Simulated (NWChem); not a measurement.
**Run report: BSiH2Cl, property calculation (part 1 of 2)**

- system: BSiH2Cl, multiplicity 3
- method: SPW92/x2c-SVPall, UKS, DKH2 (NWChem 7.3.0)

The geometry comes from this level: GFN2-xTB.

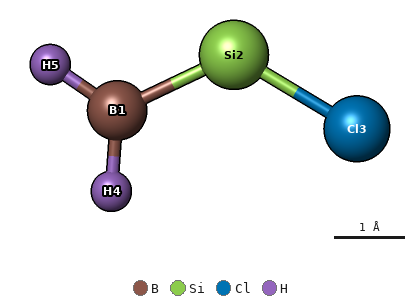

**Figure 1.** The structure (ball-and-stick view, seen at a tilt; atoms are numbered from 1 in the order of the input). Bond lengths as drawn: B–H 1.17 Å, B–Si 1.89 Å and Cl–Si 2.07 Å.

Input file
```
start bclh2si
title "BClH2Si SPW92"
memory stack 880 mb heap 220 mb global 1100 mb
geometry noautosym nocenter
  zmatrix
    B
    Si 1 r2
    Cl 2 r3 1 a3
    H 1 r4 2 a4 3 d4
    H 1 r5 4 a5 2 d5
  variables
    r2 1.885549
    r3 2.072561
    a3 123.77798
    r4 1.173644
    a4 119.91921
    d4 -0.09564
    r5 1.170501
    a5 119.76956
    d5 -179.96515
  end
end
basis "ao basis" spherical bse
  B library x2c-SVPall
  Si library x2c-SVPall
  Cl library x2c-SVPall
  H library x2c-SVPall
end
relativistic
  douglas-kroll dkh
end
dft
  xc slater pw91lda
  mult 3
  grid fine
  convergence energy 1e-07
  maxiter 200
  vectors input hcore
  print low
end
property
  esp
  electrondensity
  mulliken
  efieldgrad
  moldenfile
  molden_norm janpa
end
task dft property
```

Run on 1 thread of Intel Xeon @ 2.90GHz (Ice Lake), 192 GiB of memory available, shared host.

Command:
```bash
nwchem bclh2si.nw > bclh2si.out
```

What the program printed
```
Northwest Computational Chemistry Package (NWChem) 7.3.0
             --------------------------------------------------------

           Job information
           ---------------

    nwchem branch   = 7.3.0
    use scalapack   = T
    input           = bclh2si.nw
    prefix          = bclh2si.
    data base       = ./bclh2si.db
    status          = startup
    nproc           =        1

           Memory information
           ------------------

    heap     =     28835838 doubles =      220.0 Mbytes
    stack    =    115343355 doubles =      880.0 Mbytes
    global   =    144179200 doubles =     1100.0 Mbytes (distinct from heap & stack)
    total    =    288358393 doubles =     2200.0 Mbytes
    verify   = yes
    hardfail = no

           Directory information
           ---------------------

  0 permanent = .
  0 scratch   = .

                                NWChem Input Module
                                -------------------

                                   BClH2Si SPW92
                                   -------------

 Scaling coordinates for geometry "geometry" by  1.889725989
 (inverse scale =  0.529177249)

                             Geometry "geometry" -> ""
                             -------------------------

 Output coordinates in angstroms (scale by  1.889725989 to convert to a.u.)

  No.       Tag          Charge          X              Y              Z
 ---- ---------------- ---------- -------------- -------------- --------------
    1 B                    5.0000     0.00000000     0.00000000     0.00000000
    2 Si                  14.0000     0.00000000     0.00000000     1.88554900
    3 Cl                  17.0000     1.72270898     0.00000000     3.03784361
    4 H                    1.0000     1.01723054     0.00169800    -0.58538823
    5 H                    1.0000    -1.01048705    -0.00230474    -0.59074799

      Atomic Mass
      -----------

      B                 11.009310
      Si                27.976930
      Cl                34.968850
      H                  1.007825

 Effective nuclear repulsion energy (a.u.)     108.0283436746

            Nuclear Dipole moment (a.u.)
            ----------------------------
        X                 Y               Z
 ---------------- ---------------- ----------------
    55.3553582005    -0.0011465749   145.2535823453

                                Z-matrix (user)
                                --------

 Units are Angstrom for bonds and degrees for angles

      Type          Name      I     J     K     L     M      Value
      ----------- --------  ----- ----- ----- ----- ----- ----------
    1 Stretch      r2          2     1                       1.88555
    2 Stretch      r3          3     2                       2.07256
    3 Bend         a3          3     2     1               123.77798
    4 Stretch      r4          4     1                       1.17364
    5 Bend         a4          4     1     2               119.91921
    6 Torsion      d4          4     1     2     3          -0.09564
    7 Stretch      r5          5     1                       1.17050
    8 Bend         a5          5     1     4               119.76956
    9 Torsion      d5          5     1     4     2        -179.96515

            XYZ format geometry
            -------------------
     5
 geometry
 B                     0.00000000     0.00000000     0.00000000
 Si                    0.00000000     0.00000000     1.88554900
 Cl                    1.72270898     0.00000000     3.03784361
 H                     1.01723054     0.00169800    -0.58538823
 H                    -1.01048705    -0.00230474    -0.59074799

 ==============================================================================
                                internuclear distances
 ------------------------------------------------------------------------------
       center one      |      center two      | atomic units |  angstroms
 ------------------------------------------------------------------------------
    2 Si               |   1 B                |     3.56317  |     1.88555
    3 Cl               |   2 Si               |     3.91657  |     2.07256
    4 H                |   1 B                |     2.21787  |     1.17364
    5 H                |   1 B                |     2.21193  |     1.17050
 ------------------------------------------------------------------------------
                         number of included internuclear distances:          4
 ==============================================================================

 ==============================================================================
                                 internuclear angles
 ------------------------------------------------------------------------------
        center 1       |       center 2       |       center 3       |  degrees
 ------------------------------------------------------------------------------
    2 Si               |   1 B                |   4 H                |   119.92
    2 Si               |   1 B                |   5 H                |   120.31
    4 H                |   1 B                |   5 H                |   119.77
    1 B                |   2 Si               |   3 Cl               |   123.78
 ------------------------------------------------------------------------------
                            number of included internuclear angles:          4
 ==============================================================================

                      Basis "ao basis" -> "" (spherical)
                      -----
  [basis functions not shown]

 Summary of "ao basis" -> "" (spherical)
 ------------------------------------------------------------------------------
       Tag                 Description            Shells   Functions and Types
 ---------------- ------------------------------  ------  ---------------------
 B                         x2c-SVPall                6       14   3s2p1d
 Si                        x2c-SVPall                8       18   4s3p1d
 Cl                        x2c-SVPall                8       18   4s3p1d
 H                         x2c-SVPall                3        5   2s1p

Douglas-Kroll integrals are switched on !

Integrals for the no-pair equation with external-field projection operators
will be computed (Douglas-Kroll-Hess).

                              NWChem Property Module
                              ----------------------

                                   BClH2Si SPW92

  itol2e modified to match energy
  convergence criterion.

                                 NWChem DFT Module
                                 -----------------

                                   BClH2Si SPW92

  Caching 1-el integrals
   Time after variat. SCF:      1.5
   Time prior to 1st pass:      1.5

           Memory utilization after 1st SCF pass:
           Heap Space remaining (MW):        0.00                 420
          Stack Space remaining (MW):      115.34           115342668

   convergence    iter        energy       DeltaE   RMS-Dens  Diis-err    time
 ---------------- ----- ----------------- --------- --------- ---------  ------
 d= 0,ls=0.0,diis     1   -748.1681164934 -8.56D+02  3.00D-01  1.04D+01     2.6
                                                     1.71D-01  1.43D+01
 d= 0,ls=0.0,diis     2   -741.8691142176  6.30D+00  2.27D-01  2.09D+01     3.7
                                                     1.33D-01  1.65D+01
 d= 0,ls=0.0,diis     3   -769.4094589334 -2.75D+01  1.88D-01  6.87D+00     4.7
                                                     9.22D-02  4.32D+00
 d= 0,ls=0.0,diis     4   -773.5540447504 -4.14D+00  6.60D-02  1.06D+00     5.7
                                                     2.69D-02  8.06D-01
 d= 0,ls=0.0,diis     5   -773.9969764432 -4.43D-01  1.16D-02  6.26D-01     6.8
                                                     1.30D-02  6.96D-01
 d= 0,ls=0.0,diis     6   -774.3961155429 -3.99D-01  8.52D-03  5.69D-02     7.8
                                                     6.49D-03  4.64D-02
  Resetting Diis
 d= 0,ls=0.0,diis     7   -774.4243207174 -2.82D-02  2.95D-03  3.06D-02     8.8
                                                     2.06D-03  2.54D-02
 d= 0,ls=0.0,diis     8   -774.4472708074 -2.30D-02  2.93D-03  1.77D-03    10.0
                                                     2.34D-03  1.75D-03
 d= 0,ls=0.0,diis     9   -774.4426633119  4.61D-03  1.95D-03  8.03D-03    11.1
                                                     1.51D-03  7.42D-03
 d= 0,ls=0.0,diis    10   -774.4487295909 -6.07D-03  2.14D-04  7.92D-05    12.2
                                                     1.58D-04  6.07D-05
 d= 0,ls=0.0,diis    11   -774.4487702107 -4.06D-05  1.03D-04  1.30D-05    13.3
                                                     7.80D-05  1.04D-05
 d= 0,ls=0.0,diis    12   -774.4487815440 -1.13D-05  2.61D-05  9.80D-07    14.5
                                                     1.53D-05  6.12D-07
 d= 0,ls=0.0,diis    13   -774.4487822456 -7.02D-07  3.76D-06  1.86D-08    15.8
                                                     3.54D-06  1.58D-08
 d= 0,ls=0.0,diis    14   -774.4487822642 -1.86D-08  5.72D-07  3.53D-10    16.9
                                                     7.24D-07  6.58D-10

         Total DFT energy =     -774.448782264230
      One electron energy =    -1287.368982403386
           Coulomb energy =      456.001854922765
    Exchange-Corr. energy =      -51.109998458201
 Nuclear repulsion energy =      108.028343674592

 Numeric. integr. density =       37.999999642700

     Total iterative time =     15.5s
```

The NWChem run behind this (5 atoms in its input) needed 18 s of wall time on one thread of Intel Xeon Platinum 8375C (Ice Lake). The machine was shared with other jobs, which can slow a run.
